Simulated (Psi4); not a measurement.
## Run report: SnCl2, geometry relaxation (part 1 of 4)

- system: SnCl2, SMILES [Cl][Sn][Cl]
- method: M06-L/def2-TZVP, RKS, core potentials def2 (Psi4 1.11)

The geometry comes from this level: GFN2-xTB.

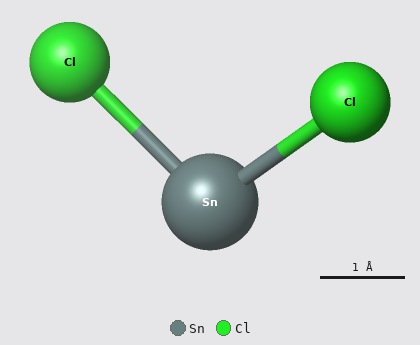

**Figure 1.** The starting structure (ball-and-stick view, seen at an oblique angle). Sticks mark near contacts. Bond lengths as drawn: Cl–Sn 2.38 Å.

**Summary**

- outcome: converged
- total energy: −1134.996344 hartree
- basis functions: 124
- HOMO: −7.16 eV
- LUMO: −3.70 eV
- dipole moment: 3.45 D
- hardware: 1 thread of Intel Xeon @ 2.90GHz (Ice Lake), 16 GiB of memory available, shared host
- wall time: 3.4 min
- peak memory: 0.84 GiB

**The input (calc.inp)**
```
memory 1600 mb

molecule geom {
  0 1
  Sn     0.00927856    -0.01353044    -1.93458822
  Cl     3.42531757    -0.03594259     0.98458511
  Cl    -3.43459613     0.04947303     0.95000312
  units au
  symmetry c1
}

set {
  basis                def2-TZVP
  puream               true
  scf_type             pk
  dft_radial_points    99
  dft_spherical_points 590
  g_convergence        gau_tight
  geom_maxiter         50
}

e, wfn = optimize('m06-l', return_wfn=True)
```

Run as:
```bash
psi4 -n 1 calc.inp calc.out
```

**Output**
```
Psi4 1.11 release

gradient() will perform analytic gradient computation.

   => Loading Basis Set <=

    Name: DEF2-TZVP
    Role: ORBITAL
    Keyword: BASIS

    !!!  WARNING: ECP capability is in beta. Please check occupations closely.  !!!

         ---------------------------------------------------------
                                   SCF
                              RKS Reference
                        1 Threads,   1525 MiB Core
         ---------------------------------------------------------

  ==> Geometry <==

    Molecular point group: c1
    Full point group: Cs

    Geometry (in Bohr), charge = 0, multiplicity = 1:

       Center              X                  Y                   Z               Mass
    ------------   -----------------  -----------------  -----------------  -----------------
         SN          -0.005220335951    -1.069089598850     0.000000000000   119.902201630000
         CL          -3.421272905331     1.850153898380    -0.000000000000    34.968852682000
         CL           3.439172542458     1.815571077144     0.000000000000    34.968852682000

  Running in c1 symmetry.

  Rotational constants: A =      0.16183  B =      0.07315  C =      0.05038 [cm^-1]
  Rotational constants: A =   4851.46719  B =   2193.04665  C =   1510.32337 [MHz]
  Nuclear repulsion =  208.601236724863810

  Charge       = 0
  Multiplicity = 1
  Electrons    = 56
  Nalpha       = 28
  Nbeta        = 28

  ==> Algorithm <==

  SCF Algorithm Type is PK.
  DIIS enabled.
  MOM disabled.
  Fractional occupation disabled.
  Guess Type is SAD.
  Energy threshold   = 1.00e-08
  Density threshold  = 1.00e-08
  Integral threshold = 1.00e-12

  ==> Primary Basis <==

  Basis Set: DEF2-TZVP
    Blend: DEF2-TZVP
    Number of shells: 42
    Number of basis functions: 124
    Number of Cartesian functions: 143
    Spherical Harmonics?: true
    Max angular momentum: 3

  Core potential: DEF2-TZVP
    Number of shells: 4
    Number of ECP primitives: 18
    Number of ECP core electrons: 28
    Max angular momentum: 3

  ==> DFT Potential <==

   => LibXC <=

    Version 7.1.2

   => Composite Functional: M06-L <=

    M06-L Meta-GGA XC Functional

    Deriv               =              1
    GGA                 =           TRUE
    Meta                =           TRUE

    Exchange Hybrid     =          FALSE
    MP2 Hybrid          =          FALSE

   => Exchange Functionals <=

    1.0000   XC_MGGA_X_M06_L

   => Correlation Functionals <=

    1.0000   XC_MGGA_C_M06_L

   => LibXC Density Thresholds  <==

    XC_MGGA_C_M06_L:  1.00E-12
    XC_MGGA_X_M06_L:  1.00E-15

   => Molecular Quadrature <=

    Radial Scheme          =       TREUTLER
    Pruning Scheme         =           NONE
    Nuclear Scheme         =       TREUTLER

    Blocking Scheme        =         OCTREE
    BS radius alpha        =              1
    Pruning alpha          =              1
    Radial Points          =             99
    Spherical Points       =            590
    Total Points           =         166059
    Total Blocks           =           1328
    Max Points             =            256
    Max Functions          =            114
    Weights Tolerance      =       1.00E-15

  ==> Integral Setup <==

  Using in-core PK algorithm.
   Calculation information:
      Number of atoms:                   3
      Number of AO shells:              42
      Number of primitives:             83
      Number of atomic orbitals:       143
      Number of basis functions:       124

      Integral cutoff                 1.00e-12
      Number of threads:                 1

  Performing in-core PK
  Using 60070250 doubles for integral storage.
  We computed 326543 shell quartets total.
  Whereas there are 408156 unique shell quartets.

  ==> DiskJK: Disk-Based J/K Matrices <==

    J tasked:                  Yes
    K tasked:                   No
    wK tasked:                  No
    Memory [MiB]:             1029
    Schwarz Cutoff:          1E-12

  Cached 10.0% of DFT collocation blocks in 0.101 [GiB].

  Minimum eigenvalue in the overlap matrix is 4.2169784812E-03.
  Reciprocal condition number of the overlap matrix is 1.0663683618E-03.
    Using symmetric orthogonalization.

  ==> Pre-Iterations <==

  SCF Guess: Superposition of Atomic Densities via on-the-fly atomic UHF (no occupation information).

 WARNING: Atomic UHF is not converging! Try casting from a smaller basis or call Rob at CCMST.
   -------------------------
    Irrep   Nso     Nmo
   -------------------------
     A        124     124
   -------------------------
    Total     124     124
   -------------------------

  ==> Iterations <==

                        Total Energy        Delta E     RMS |[F,P]|

   @RKS iter SAD: -1133.74430412686365   -1.13374e+03   0.00000e+00
   @RKS iter   1: -1134.76160200702975   -1.01730e+00   6.27577e-03 ADIIS/DIIS
   @RKS iter   2: -1134.71398126930490    4.76207e-02   7.03770e-03 ADIIS/DIIS
   @RKS iter   3: -1134.98702578072857   -2.73045e-01   1.12804e-03 ADIIS/DIIS
   @RKS iter   4: -1134.99439887511744   -7.37309e-03   4.14705e-04 ADIIS/DIIS
   @RKS iter   5: -1134.99603387895672   -1.63500e-03   1.71573e-04 ADIIS/DIIS
   @RKS iter   6: -1134.99628375939642   -2.49880e-04   2.66913e-05 DIIS
   @RKS iter   7: -1134.99628915515927   -5.39576e-06   7.81834e-06 DIIS
   @RKS iter   8: -1134.99628962330530   -4.68146e-07   2.57305e-06 DIIS
   @RKS iter   9: -1134.99628968439151   -6.10862e-08   5.69311e-07 DIIS
   @RKS iter  10: -1134.99628968658931   -2.19779e-09   2.92218e-07 DIIS
   @RKS iter  11: -1134.99628968739330   -8.03993e-10   6.47235e-08 DIIS
   @RKS iter  12: -1134.99628968742786   -3.45608e-11   6.48396e-09 DIIS
  Energy and wave function converged.

  ==> Post-Iterations <==

   Electrons on quadrature grid:
      Ntotal   =   55.9999996215 ; deviation = -3.785e-07

    Orbital Energies [Eh]
    ---------------------

    Doubly Occupied:

       1A   -101.156772     2A   -101.156721     3A     -9.387195
       4A     -9.387142     5A     -7.091602     6A     -7.091549
       7A     -7.088758     8A     -7.088705     9A     -7.087357
      10A     -7.087304    11A     -5.060413    12A     -3.418180
      13A     -3.411422    14A     -3.409304    15A     -1.020016
      16A     -1.017488    17A     -1.015871    18A     -1.014469
      19A     -1.010584    20A     -0.771945    21A     -0.757562
      22A     -0.450821    23A     -0.341554    24A     -0.308807
      25A     -0.308430    26A     -0.292477    27A     -0.281529
      28A     -0.262236

    Virtual:

      29A     -0.135568    30A     -0.042828    31A     -0.038923
      32A      0.093308    33A      0.101632    34A      0.106730
      35A      0.137281    36A      0.154594    37A      0.156545
      38A      0.176802    39A      0.197675    40A      0.225117
      41A      0.330012    42A      0.340899    43A      0.352248
      44A      0.352487    45A      0.366752    46A      0.375782
      47A      0.402713    48A      0.418942    49A      0.421421
      50A      0.426547    51A      0.459323    52A      0.475491
      53A      0.494702    54A      0.514254    55A      0.517709
      56A      0.551275    57A      0.650399    58A      0.700309
      59A      0.706972    60A      0.731867    61A      0.813269
      62A      0.831949    63A      0.855136    64A      0.883240
      65A      0.912589    66A      0.921535    67A      1.042340
      68A      1.055648    69A      1.080505    70A      1.084378
      71A      1.115441    72A      1.210964    73A      1.301771
      74A      1.794189    75A      1.796799    76A      1.799042
      77A      1.807532    78A      1.883532    79A      1.895246
      80A      1.910388    81A      1.913522    82A      1.945744
      83A      1.963532    84A      2.080297    85A      2.095379
      86A      2.098050    87A      2.114908    88A      2.122133
      89A      2.127053    90A      2.129173    91A      2.129524
      92A      2.129693    93A      2.143963    94A      2.144089
      95A      2.160750    96A      2.229540    97A      2.262276
      98A      2.323550    99A      2.334939   100A      2.341542
     101A      2.354077   102A      2.377994   103A      2.415847
     104A      2.416006   105A      2.417494   106A      2.447136
     107A      2.513696   108A      2.580260   109A      2.583883
     110A      2.813182   111A      3.358014   112A     10.810956
     113A     10.811553   114A     10.818149   115A     10.838055
     116A     10.966917   117A     10.984959   118A     24.906074
     119A     25.007482   120A     36.441713   121A     36.872152
     122A     36.987327   123A     37.002872   124A    111.969917

    Final Occupation by Irrep:
              A
    DOCC [    28 ]
    NA   [    28 ]
    NB   [    28 ]

  @RKS Final Energy: -1134.99628968742786

   => Energetics <=

    Nuclear Repulsion Energy =            208.6012367248638100
    One-Electron Energy =               -2064.3949807916151258
    Two-Electron Energy =                 795.6259396087376672
    DFT Exchange-Correlation Energy =     -74.8284852294143690
    Empirical Dispersion Energy =           0.0000000000000000
    VV10 Nonlocal Energy =                  0.0000000000000000
    Total Energy =                      -1134.9962896874278613

Computation Completed

Properties will be evaluated at   0.000000,   0.000000,   0.000000 [a0]

Properties computed using the SCF density matrix

 Multipole Moments:

 ------------------------------------------------------------------------------------
     Multipole            Electronic (a.u.)      Nuclear  (a.u.)        Total (a.u.)
 ------------------------------------------------------------------------------------

 L = 1.  Multiply by 2.5417464519 to convert [e a0] to [Debye]
 Dipole X            :         -0.1951968            0.1894464           -0.0057504
 Dipole Y            :        -40.1166268           38.7973534           -1.3192734
 Dipole Z            :          0.0000004           -0.0000000            0.0000004
 Magnitude           :                                                    1.3192860

 ------------------------------------------------------------------------------------

	total time  =         31 seconds =       0.52 minutes

         ------------------------------------------------------------
                                   SCF GRAD
         ------------------------------------------------------------

  ==> Geometry <==

    Molecular point group: c1
    Full point group: Cs

    Geometry (in Bohr), charge = 0, multiplicity = 1:

       Center              X                  Y                   Z               Mass
    ------------   -----------------  -----------------  -----------------  -----------------
         SN          -0.005220335951    -1.069089598850     0.000000000000   119.902201630000
         CL          -3.421272905331     1.850153898380    -0.000000000000    34.968852682000
         CL           3.439172542458     1.815571077144     0.000000000000    34.968852682000

  Nuclear repulsion =  208.601236724863810

  ==> Basis Set <==

  Basis Set: DEF2-TZVP
    Blend: DEF2-TZVP
    Number of shells: 42
    Number of basis functions: 124
    Number of Cartesian functions: 143
    Spherical Harmonics?: true
    Max angular momentum: 3

  Core potential: DEF2-TZVP
    Number of shells: 4
    Number of ECP primitives: 18
    Number of ECP core electrons: 28
    Max angular momentum: 3

  ==> DirectJKGrad: Integral-Direct SCF Gradients <==

    Gradient:                    1
    J tasked:                  Yes
    K tasked:                   No
    wK tasked:                  No
    Integrals threads:           1
    Schwarz Cutoff:          1E-12

   => Molecular Quadrature <=

    Radial Scheme          =       TREUTLER
    Pruning Scheme         =           NONE
    Nuclear Scheme         =       TREUTLER

    Blocking Scheme        =         OCTREE
    BS radius alpha        =              1
    Pruning alpha          =              1
    Radial Points          =             99
    Spherical Points       =            590
    Total Points           =         166059
    Total Blocks           =           1328
    Max Points             =            256
    Max Functions          =            114
    Weights Tolerance      =       1.00E-15

  -Total Gradient:
     Atom            X                  Y                   Z
    ------   -----------------  -----------------  -----------------
       1        0.000071405034     0.002515850645     0.000000006027
       2        0.000240311594    -0.001247112859    -0.000000002979
       3       -0.000310370079    -0.001293589961    -0.000000003018

	total time  =         22 seconds =       0.37 minutes

    			-----------------------------------------

    			 OPTKING 3.0: for geometry optimizations

    			        with contributions from

    			-----------------------------------------

	                            ===> Fragment 1 <==

	 Z (Atomic Numbers)          Masses                          Geom
	      50.000000            119.902202        -0.00522034 -1.06908960  0.00000000
	      17.000000            34.968853         -3.42127291  1.85015390 -0.00000000
	      17.000000            34.968853          3.43917254  1.81557108  0.00000000

	 - Coordinate -           - BOHR/RAD -       - ANG/DEG -
	 R(1,2)           =         4.493484           2.377849
	 R(1,3)           =         4.492784           2.377479
	 B(2,1,3)         =         1.737264          99.537920

	        --- Internal Coordinate Step in ANG or DEG, aJ/ANG or AJ/DEG ---
	-------------------------------------------------------------------------------
	           Coordinate      Previous         Force          Change          New
	           ----------      --------        ------          ------        ------
	               R(1,2)       2.37785        0.00813        0.00430       2.38215
	               R(1,3)       2.37748        0.00876        0.00462       2.38210
	             B(2,1,3)      99.53792       -0.00027       -0.80905      98.72887
	-------------------------------------------------------------------------------

	                                 ==> Convergence Check <==

	Measures of convergence in internal coordinates in au.

	Criteria marked as inactive (o), active & met (*), and active & unmet ( ).

	----------------------------------------------------------------------------------------------~
	   Step    Total Energy     Delta E     Max Force     RMS Force      Max Disp      RMS Disp   ~
	----------------------------------------------------------------------------------------------~
	  Convergence Criteria              o    1.50e-05 *    1.00e-05 *    6.00e-05 *    4.00e-05 *~
	----------------------------------------------------------------------------------------------~
	     1   -1134.99628969   -1.13e+03 o    3.53e-03      2.20e-03      1.41e-02      1.07e-02    ~
	----------------------------------------------------------------------------------------------

Next Geometry in Ang
	Fragment 1 (Ang)

	   Sn  -0.0029303969  -0.5761921268   0.0000000000
	   Cl  -1.8028736053   0.9841991645  -0.0000000000
	   Cl   1.8125135994   0.9660732281   0.0000000000

    Structure for next step:
    Molecular point group: c1
    Full point group: Cs

    Geometry (in Bohr), charge = 0, multiplicity = 1:

    SN          -0.005395684054    -1.080006714507     0.000000000000
    CL          -3.406795389363     1.868705474573    -0.000000000000
    CL           3.425296265077     1.834452419173     0.000000000000

gradient() will perform analytic gradient computation.

  ==> Geometry <==

    Molecular point group: c1
    Full point group: Cs

    Geometry (in Bohr), charge = 0, multiplicity = 1:

       Center              X                  Y                   Z               Mass
    ------------   -----------------  -----------------  -----------------  -----------------
         SN          -0.005395684054    -1.080006714507     0.000000000000   119.902201630000
         CL          -3.406795389363     1.868705474573    -0.000000000000    34.968852682000
         CL           3.425296265077     1.834452419173     0.000000000000    34.968852682000

  Running in c1 symmetry.

  Rotational constants: A =      0.15857  B =      0.07376  C =      0.05034 [cm^-1]
  Rotational constants: A =   4753.87647  B =   2211.28776  C =   1509.25212 [MHz]
  Nuclear repulsion =  208.464337375891262

  Charge       = 0
  Multiplicity = 1
  Electrons    = 56
  Nalpha       = 28
  Nbeta        = 28

  ==> Algorithm <==

  SCF Algorithm Type is PK.
  DIIS enabled.
  MOM disabled.
  Fractional occupation disabled.
  Guess Type is READ.
  Energy threshold   = 1.00e-08
  Density threshold  = 1.00e-08
  Integral threshold = 1.00e-12

   => Molecular Quadrature <=

    Radial Scheme          =       TREUTLER
    Pruning Scheme         =           NONE
    Nuclear Scheme         =       TREUTLER

    Blocking Scheme        =         OCTREE
    BS radius alpha        =              1
    Pruning alpha          =              1
    Radial Points          =             99
    Spherical Points       =            590
    Total Points           =         166079
    Total Blocks           =           1323
    Max Points             =            256
    Max Functions          =            114
    Weights Tolerance      =       1.00E-15

   => Loading Basis Set <=

    Name: DEF2-TZVP
    Role: ORBITAL
    Keyword: BASIS

    !!!  WARNING: ECP capability is in beta. Please check occupations closely.  !!!

  Reading orbitals from file scr/calc.geom.3017.180.npy, no projection.

  ==> Integral Setup <==

  Using in-core PK algorithm.
   Calculation information:
      Number of atoms:                   3
      Number of AO shells:              42
      Number of primitives:             83
      Number of atomic orbitals:       143
      Number of basis functions:       124
```
